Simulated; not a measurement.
Single-point calculation, with input and output: C₂H₂S

- system: C₂H₂S
- method: RPA (PBE)/def2-TZVP, RKS

A bond length was changed on purpose from its optimised value.

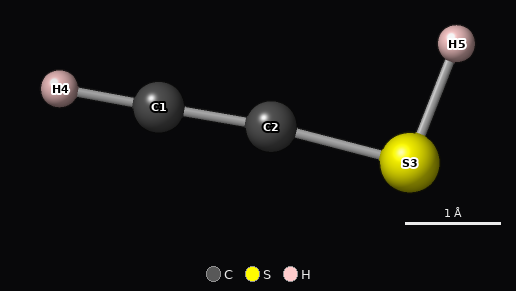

**Figure 1.** The structure as given in the input (ball-and-stick view, seen at a tilt; atoms are numbered from 1 in the order of the input). Bond lengths as drawn: C–C 1.20 Å, C–H 1.06 Å, C–S 1.51 Å and H–S 1.35 Å.

**Input file**
```yaml
crystal:
  periodic: [false, false, false]
  atoms:
    - symbol: C
      position_ang: [-1.028937, -0.339389, 0.007631]
    - symbol: C
      position_ang: [0.168563, -0.221089, 0.031831]
    - symbol: S
      position_ang: [1.678900, -0.197600, 0.083400]
    - symbol: H
      position_ang: [-2.088937, -0.430789, -0.016069]
    - symbol: H
      position_ang: [1.823900, 1.123100, -0.131000]
basis:
  gaussian: {orbitals: def2-TZVP}
hamiltonian: {xc: {name: PBE}}
correlation: {method: rpa}
```

Hardware: 1 thread of Arm Neoverse V1, 24 GiB of memory available, shared host.

Command:
```bash
dft run input.yaml --threads 1 --pin off --max-ram 2610MiB --events-out events.jsonl --progress --plain --runs-dir runs
```

**The program's output**
```
Functional definition: PBE
  name "PBE"
  parameter kappa = 0.804
  parameter beta = 0.06672455060314922
  exchange = pbe_x(kappa = kappa, mu = beta*pi^2/3)
  correlation = pbe_c(beta = beta)
711 factors; integrals over basis functions are off by at most 9.8e-4 eV
mean field evaluation 1: about -12920.7119 eV, gradient 7.0e1 eV
mean field evaluation 2: about -12920.7087 eV, gradient 7.0e1 eV
mean field evaluation 4: about -12930.6314 eV, gradient 2.5e1 eV
mean field evaluation 8: about -12932.8129 eV, gradient 3.2e-1 eV
mean field evaluation 16: about -12932.8132 eV, gradient 1.6e-5 eV
mean field -12932.81322157 eV, -475.2721197169 hartree, gradient 6.4e-6 eV, S^2 0.000000; 0 other end points of the search recorded, 0 dependent functions left out
7 core orbitals not correlated: weight in the atoms' cores, before any rotation towards them, 1.000 or more for the frozen orbitals, at most 0.000 for the correlated occupied ones
reference -12907.36592703 eV, -474.3369488916 hartree; 8, 8 occupied and 96, 96 virtual orbitals, 711 factors
Total energy: -12928.18948021 eV, -475.1022003561 hartree
```

**Key numbers**

```tsv
quantity	value
outcome	converged
total energy	−475.102200 hartree
SCF energy	−475.272121 hartree
correlation energy	−0.765251 hartree
basis functions	111
SCF solution under orbital rotations	stable
wall time	2.8 s
peak memory	0.14 GiB
```
